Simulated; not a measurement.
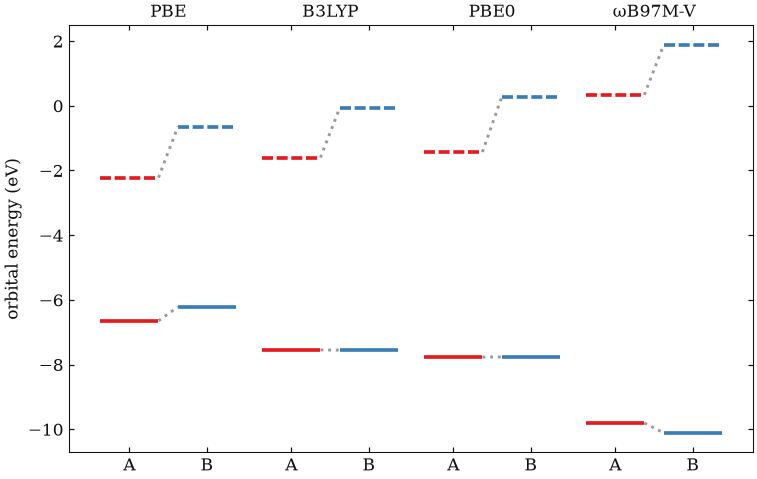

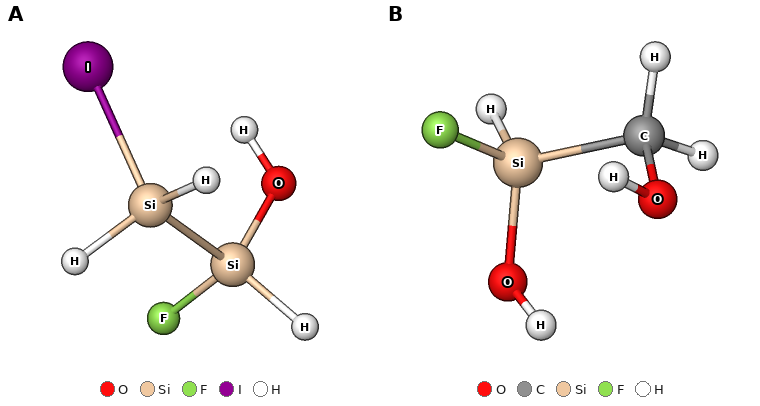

One change: A, Si₂H₄OIF (SMILES O[Si@H](F)[SiH2]I), becomes B, CH₅FO₂Si (SMILES OC[Si@@H](O)F). SiH₂I (bound through Si) on Si is replaced by CH₃O (bound through C). HOMO (solid) and LUMO (dashed) computed in def2-TZVPP at PBE0-D4/def2-TZVP geometries, both minima by their frequencies, gas phase. Empty levels above zero depend strongly on the basis.

What does the change do to HOMO and LUMO?

PBE: the HOMO rises by 0.43 eV, the LUMO rises by 1.58 eV, and the separation goes from 4.42 to 5.57 eV. B3LYP: the HOMO hardly moves, the LUMO rises by 1.55 eV, and the separation goes from 5.95 to 7.50 eV. PBE0: the HOMO hardly moves, the LUMO rises by 1.71 eV, and the separation goes from 6.34 to 8.05 eV. ωB97M-V: the HOMO falls by 0.30 eV, the LUMO rises by 1.55 eV, and the separation goes from 10.15 to 12.00 eV.

Do the functionals agree on the effect?

Not on every direction; the HOMO shift lies between −0.30 and 0.43 eV and the LUMO shift between 1.55 and 1.71 eV, while the separations themselves differ by up to 6.4 eV between functionals.

Note: core potentials past krypton; spin-orbit coupling is left out, and with I it can shift these values; one conformer of each flexible molecule.
